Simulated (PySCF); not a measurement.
# C2HF2 (SMILES F/[C]=C\F) at UMP2/6-31G(d) (spherical functions)

What is the vertical ionisation energy of C2HF2 at UMP2/6-31G* (spherical functions)? The job is set up through a Python script.

The results are computed with PySCF 2.14.0.

### Step 1. The system as given

C2HF2 has 5 atoms, charge 0, and is taken as a doublet. SMILES: `F/[C]=C\F`. Geometry: relaxed at PBE0-D4/def2-TZVP.

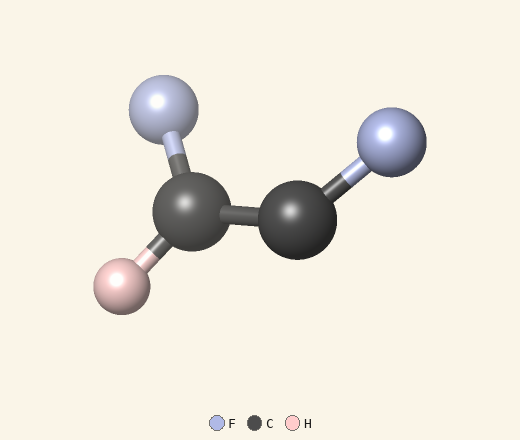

The structure, seen from a chosen angle (fluorine light blue, carbon dark grey, hydrogen pink).

### Step 2. The energy at UMP2/6-31G(d) (spherical functions)

Contents of calc.py:

```python
from pyscf import gto, mp

mol = gto.Mole()
mol.atom = '''
F       -1.049400       0.476000      -1.486200
C       -0.104000      -0.180300      -0.893200
C        0.314100      -0.175100       0.351300
F       -0.242000       0.599600       1.294700
H        1.131100      -0.793900       0.692000
'''
mol.spin = 1
mol.verbose = 4
mol.max_memory = 1860
mol.basis = '6-31g*'
mol.build()

mf = mol.UHF()
mf.conv_tol = 1e-10
mf.kernel()
if not mf.converged:
    mf = mf.newton().run(mf.mo_coeff, mf.mo_occ)

pt = mp.MP2(mf, frozen=4).run()
etot = pt.e_tot
print('E(%s) = %.9f' % ('MP2', etot))
```

Launch:

```sh
OMP_NUM_THREADS=1 python calc.py
```

What it wrote:

```text
PySCF version 2.14.0

[INPUT] num. atoms = 5
[INPUT] num. electrons = 31
[INPUT] charge = 0
[INPUT] spin (= nelec alpha-beta = 2S) = 1
[INPUT] symmetry False subgroup None
[INPUT] Mole.unit = angstrom
[INPUT] Symbol           X                Y                Z      unit          X                Y                Z       unit  Magmom
[INPUT]  1 F     -1.049400000000   0.476000000000  -1.486200000000 AA   -1.983078595119   0.899509635293  -2.808510966329 Bohr   0.0
[INPUT]  2 C     -0.104000000000  -0.180300000000  -0.893200000000 AA   -0.196531516955  -0.340717620259  -1.687903374462 Bohr   0.0
[INPUT]  3 C      0.314100000000  -0.175100000000   0.351300000000 AA    0.593562975726  -0.330891044411   0.663860787560 Bohr   0.0
[INPUT]  4 F     -0.242000000000   0.599600000000   1.294700000000 AA   -0.457313722145   1.133079784289   2.446628413474 Bohr   0.0
[INPUT]  5 H      1.131100000000  -0.793900000000   0.692000000000 AA    2.137469219496  -1.500253570292   1.307690478199 Bohr   0.0

nuclear repulsion = 105.172288009751
number of shells = 26
number of NR pGTOs = 112
number of NR cGTOs = 58
basis = 6-31g*
ecp = {}

******** <class 'pyscf.scf.uhf.UHF'> ********
method = UHF
initial guess = minao
damping factor = 0
level_shift factor = 0
DIIS = <class 'pyscf.scf.diis.CDIIS'>
diis_start_cycle = 1
diis_space = 8
diis_damp = 0
SCF conv_tol = 1e-10
SCF conv_tol_grad = None
SCF max_cycles = 50
direct_scf = True
direct_scf_tol = 1e-13
number electrons alpha = 16  beta = 15
Set gradient conv threshold to 1e-05
init E= -275.647930077932
[... the frontier-level lines of each cycle are left out ...]

cycle= 1 E= -274.952322710043  delta_E= 0.696  |g|= 0.459  |ddm|=  1.6
cycle= 2 E= -275.034612472342  delta_E= -0.0823  |g|= 0.261  |ddm|= 0.464
cycle= 3 E= -275.060762603405  delta_E= -0.0262  |g|= 0.0584  |ddm|= 0.193
cycle= 4 E= -275.064030682602  delta_E= -0.00327  |g|= 0.0226  |ddm|= 0.0803
cycle= 5 E= -275.065112280064  delta_E= -0.00108  |g|= 0.0157  |ddm|= 0.0447
cycle= 6 E= -275.066036203811  delta_E= -0.000924  |g|= 0.0134  |ddm|= 0.0423
cycle= 7 E= -275.066906274096  delta_E= -0.00087  |g|= 0.0121  |ddm|= 0.0438
cycle= 8 E= -275.068361781645  delta_E= -0.00146  |g|= 0.009  |ddm|= 0.0888
cycle= 9 E= -275.069354722394  delta_E= -0.000993  |g|= 0.00301  |ddm|= 0.149
cycle= 10 E= -275.069303986355  delta_E= 5.07e-05  |g|= 0.00288  |ddm|= 0.0482
cycle= 11 E= -275.069375834809  delta_E= -7.18e-05  |g|= 0.000518  |ddm|= 0.0318
cycle= 12 E= -275.069376485796  delta_E= -6.51e-07  |g|= 0.000197  |ddm|= 0.00273
cycle= 13 E= -275.069376452711  delta_E= 3.31e-08  |g|= 0.000146  |ddm|= 0.00154
cycle= 14 E= -275.069376554864  delta_E= -1.02e-07  |g|= 3.96e-05  |ddm|= 0.00135
cycle= 15 E= -275.069376557713  delta_E= -2.85e-09  |g|= 1.41e-05  |ddm|= 0.0001
cycle= 16 E= -275.069376558303  delta_E= -5.9e-10  |g|= 6.13e-06  |ddm|= 0.000132
cycle= 17 E= -275.069376558436  delta_E= -1.33e-10  |g|= 2.43e-06  |ddm|= 4.29e-05
cycle= 18 E= -275.069376558442  delta_E= -5.57e-12  |g|= 1.07e-06  |ddm|= 2.88e-06
Extra cycle  E= -275.069376558442  delta_E= -2.84e-13  |g|= 6.43e-07  |ddm|= 1.32e-06
converged SCF energy = -275.069376558442  <S^2> = 0.95053558  2S+1 = 2.1913791

******** <class 'pyscf.mp.ump2.UMP2'> ********
nocc = (np.int64(12), np.int64(11)), nmo = (54, 54)
frozen orbitals 4
E(UMP2) = -275.614872861493  E_corr = -0.545496303051504
E(SCS-UMP2) = -275.592902991382  E_corr = -0.523526432939784
E_corr(same-spin) = -0.151233612371563
E_corr(oppo-spin) = -0.394262690679941
E(MP2) = -275.614872861
```

Run time: 1.4 s. Hardware: 1 thread of Arm Neoverse V1, shared host; peak memory 0.14 GiB.

### Step 3. The singlet cation, same level

Contents of run.py:

```python
from pyscf import gto, mp

molecule = gto.Mole()
molecule.atom = '''
F     -1.049400     0.476000    -1.486200
C     -0.104000    -0.180300    -0.893200
C      0.314100    -0.175100     0.351300
F     -0.242000     0.599600     1.294700
H      1.131100    -0.793900     0.692000
'''
molecule.basis = '6-31g*'
molecule.charge = 1
molecule.max_memory = 1860
molecule.verbose = 4
molecule.build()

calc0 = molecule.RHF()
calc0.conv_tol = 1e-10
calc0.kernel()
if not calc0.converged:
    calc0 = calc0.newton().run(calc0.mo_coeff, calc0.mo_occ)

pt = mp.MP2(calc0, frozen=4).run()
energy = pt.e_tot
print('Final energy', energy)
```

Launch:

```sh
OMP_NUM_THREADS=1 python run.py
```

What it wrote:

```text
PySCF version 2.14.0

[INPUT] num. atoms = 5
[INPUT] num. electrons = 30
[INPUT] charge = 1
[INPUT] spin (= nelec alpha-beta = 2S) = 0
[INPUT] symmetry False subgroup None
[INPUT] Mole.unit = angstrom
[INPUT] Symbol           X                Y                Z      unit          X                Y                Z       unit  Magmom
[INPUT]  1 F     -1.049400000000   0.476000000000  -1.486200000000 AA   -1.983078595119   0.899509635293  -2.808510966329 Bohr   0.0
[INPUT]  2 C     -0.104000000000  -0.180300000000  -0.893200000000 AA   -0.196531516955  -0.340717620259  -1.687903374462 Bohr   0.0
[INPUT]  3 C      0.314100000000  -0.175100000000   0.351300000000 AA    0.593562975726  -0.330891044411   0.663860787560 Bohr   0.0
[INPUT]  4 F     -0.242000000000   0.599600000000   1.294700000000 AA   -0.457313722145   1.133079784289   2.446628413474 Bohr   0.0
[INPUT]  5 H      1.131100000000  -0.793900000000   0.692000000000 AA    2.137469219496  -1.500253570292   1.307690478199 Bohr   0.0

nuclear repulsion = 105.172288009751
number of shells = 26
number of NR pGTOs = 112
number of NR cGTOs = 58
basis = 6-31g*
ecp = {}

******** <class 'pyscf.scf.hf.RHF'> ********
method = RHF
initial guess = minao
damping factor = 0
level_shift factor = 0
DIIS = <class 'pyscf.scf.diis.CDIIS'>
diis_start_cycle = 1
diis_space = 8
diis_damp = 0
SCF conv_tol = 1e-10
SCF conv_tol_grad = None
SCF max_cycles = 50
direct_scf = True
direct_scf_tol = 1e-13
Set gradient conv threshold to 1e-05
Initial guess from minao.
init E= -275.647930077932
  HOMO = -0.211197023327793  LUMO = -0.162622866794217  gap/eV = 1.32177
cycle= 1 E= -274.439033928123  delta_E= 1.21  |g|= 0.87  |ddm|= 2.18
  HOMO = -0.796011528462789  LUMO = -0.527448295225192  gap/eV = 7.30798
cycle= 2 E= -274.580827435159  delta_E= -0.142  |g|= 0.587  |ddm|=    1
  HOMO = -0.740493373352293  LUMO = -0.379102618236566  gap/eV = 9.83394
cycle= 3 E= -274.646561248508  delta_E= -0.0657  |g|= 0.115  |ddm|= 0.417
  HOMO = -0.720185165966607  LUMO = -0.3449141907939  gap/eV = 10.21164
cycle= 4 E= -274.650211928336  delta_E= -0.00365  |g|= 0.0328  |ddm|= 0.0906
  HOMO = -0.724169514391004  LUMO = -0.342158655118578  gap/eV = 10.39504
cycle= 5 E= -274.651170172131  delta_E= -0.000958  |g|= 0.0139  |ddm|= 0.0692
  HOMO = -0.723827047921381  LUMO = -0.340513719105025  gap/eV = 10.43049
cycle= 6 E= -274.651319537229  delta_E= -0.000149  |g|= 0.00668  |ddm|= 0.0295
  HOMO = -0.723078623304609  LUMO = -0.339792002557159  gap/eV = 10.42976
cycle= 7 E= -274.651355835116  delta_E= -3.63e-05  |g|= 0.00182  |ddm|= 0.0167
  HOMO = -0.723044790754868  LUMO = -0.339724005875736  gap/eV = 10.43069
cycle= 8 E= -274.651358879169  delta_E= -3.04e-06  |g|= 0.00065  |ddm|= 0.00431
  HOMO = -0.723028287680184  LUMO = -0.339654104988369  gap/eV = 10.43214
cycle= 9 E= -274.651359219649  delta_E= -3.4e-07  |g|= 0.000274  |ddm|= 0.00143
  HOMO = -0.723023006898649  LUMO = -0.339709978088836  gap/eV = 10.43048
cycle= 10 E= -274.651359259064  delta_E= -3.94e-08  |g|= 6.68e-05  |ddm|= 0.000434
  HOMO = -0.72302822888367  LUMO = -0.339715114987643  gap/eV = 10.43048
cycle= 11 E= -274.651359262467  delta_E= -3.4e-09  |g|= 1.36e-05  |ddm|= 0.000143
  HOMO = -0.723026784636301  LUMO = -0.339714325518873  gap/eV = 10.43046
cycle= 12 E= -274.65135926258  delta_E= -1.13e-10  |g|= 5.3e-06  |ddm|= 2.37e-05
  HOMO = -0.723027172547763  LUMO = -0.339715021297963  gap/eV = 10.43045
cycle= 13 E= -274.651359262594  delta_E= -1.44e-11  |g|= 2.56e-06  |ddm|= 8.72e-06
  HOMO = -0.72302698570055  LUMO = -0.339714770712501  gap/eV = 10.43046
Extra cycle  E= -274.651359262597  delta_E= -3.07e-12  |g|= 1.51e-06  |ddm|= 2.98e-06
converged SCF energy = -274.651359262597

******** <class 'pyscf.mp.mp2.RMP2'> ********
nocc = 11, nmo = 54
frozen orbitals 4
E(RMP2) = -275.223870467913  E_corr = -0.572511205316308
E(SCS-RMP2) = -275.205738702409  E_corr = -0.554379439811629
E_corr(same-spin) = -0.153039238347623
E_corr(oppo-spin) = -0.419471966968685
Final energy -275.22387046791346
```

It took 1.1 s on 1 thread of Arm Neoverse V1, shared host; peak memory 0.13 GiB.

### Step 4. Summary of results

Level: UMP2/6-31G* (spherical functions), 4 core orbitals frozen.

```
                                                                 quantity          value
                                              doublet C2HF2: total energy  -275.61487 Eh
                      doublet C2HF2: dipole moment (Hartree–Fock density)         1.85 D
doublet C2HF2: HOMO energy (Hartree–Fock orbitals) (highest over α and β)      -10.78 eV
 doublet C2HF2: LUMO energy (Hartree–Fock orbitals) (lowest over α and β)        2.76 eV
               doublet C2HF2: correlation energy (4 core orbitals frozen)     -545.5 mEh
                         doublet C2HF2: ⟨S²⟩ of the reference determinant          0.951
                                             singlet cation: total energy  -275.22387 Eh
                      singlet cation: HOMO energy (Hartree–Fock orbitals)      -19.67 eV
                      singlet cation: LUMO energy (Hartree–Fock orbitals)       -9.24 eV
                    singlet cation: HOMO–LUMO gap (Hartree–Fock orbitals)       10.43 eV
              singlet cation: correlation energy (4 core orbitals frozen)     -572.5 mEh
                       vertical ionisation energy (to the singlet cation)      10.640 eV
```

What this shows: Removing an electron at fixed nuclei costs 10.64 eV (245 kcal/mol). Only the singlet of the ionised species was computed; a triplet could lie lower. ⟨S²⟩ (doublet C2HF2) is 0.95 where a pure doublet has 0.75: the reference is spin-contaminated. Mulliken charges (doublet C2HF2) of the mean-field density run from -0.40 on F4 to +0.37 on C2. Mulliken charges (singlet cation) of the mean-field density run from -0.27 on F4 to +0.69 on C2.
